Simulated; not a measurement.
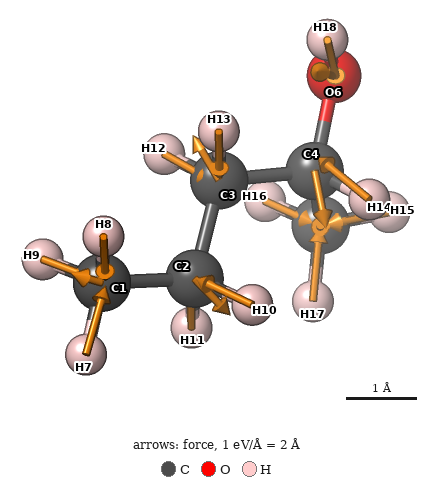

Starting geometry of C$_{5}$H$_{12}$O with the computed forces as orange arrows. The picture is a ball-and-stick view, seen from a free direction.

The start comes from PBE-D4/def2-SVP.

Level of theory: RKS PBE0-D4/def2-TZVP.

Input
```yaml
crystal:
  periodic: [false, false, false]
  atoms:
    - {symbol: C, position_ang: [-1.028920, 2.347323, 0.032427]}
    - {symbol: C, position_ang: [-0.652505, 0.938635, 0.498043]}
    - {symbol: C, position_ang: [0.412719, 0.274335, -0.380503]}
    - {symbol: C, position_ang: [0.893267, -1.106605, 0.094261]}
    - {symbol: C, position_ang: [-0.191630, -2.176919, 0.045588]}
    - {symbol: O, position_ang: [1.958534, -1.581996, -0.723201]}
    - {symbol: H, position_ang: [-1.799005, 2.804054, 0.687049]}
    - {symbol: H, position_ang: [-0.146946, 3.022445, 0.032050]}
    - {symbol: H, position_ang: [-1.433256, 2.335166, -1.001734]}
    - {symbol: H, position_ang: [-0.286202, 0.977509, 1.549041]}
    - {symbol: H, position_ang: [-1.564624, 0.303017, 0.521788]}
    - {symbol: H, position_ang: [0.046353, 0.175229, -1.427318]}
    - {symbol: H, position_ang: [1.302138, 0.946598, -0.431234]}
    - {symbol: H, position_ang: [1.233196, -1.002190, 1.159284]}
    - {symbol: H, position_ang: [0.232423, -3.157010, 0.340582]}
    - {symbol: H, position_ang: [-0.588649, -2.271791, -0.986589]}
    - {symbol: H, position_ang: [-1.030295, -1.939352, 0.729069]}
    - {symbol: H, position_ang: [2.643401, -0.888448, -0.738592]}
basis:
  gaussian: {orbitals: def2-TZVP}
hamiltonian: {xc: pbe0, dispersion: d4}
relax: {f_tol: 0.005, max_steps: 150}
```

Run as
```bash
dft run in.yaml --threads 2 --pin off --events-out ev --progress --plain --max-ram 31744MiB --backend cuda --devices 0, --max-vram 18GiB
```

Question: Is this structure relaxed? If not, where do the atoms go?

Answer: It isn't relaxed: the largest force vector, on O6, is 0.75 eV/Å. The final displacements follow the starting forces only in part (cosine between the two patterns 0.40). Over 6 geometry steps the energy falls by 1.71 kcal/mol. Largest force component: 0.66 eV/Å at the start, 0.0041 eV/Å at the end. The largest move after the best rigid fit is that of H8, 0.062 Å. Largest moves by element: H 0.062 Å, C 0.033 Å, O 0.021 Å. Near-neighbour distances that change, for instance: C2–H10 1.114 → 1.097 Å, C3–H13 1.116 → 1.099 Å, C1–H7 1.109 → 1.092 Å, C3–C4 1.537 → 1.521 Å. The run took about 11 s of wall time on a shared GPU.

Hardware: one NVIDIA H100 GPU, with 2 threads of AMD EPYC 7R13. The host and GPU were shared with other jobs. The program was a development build.
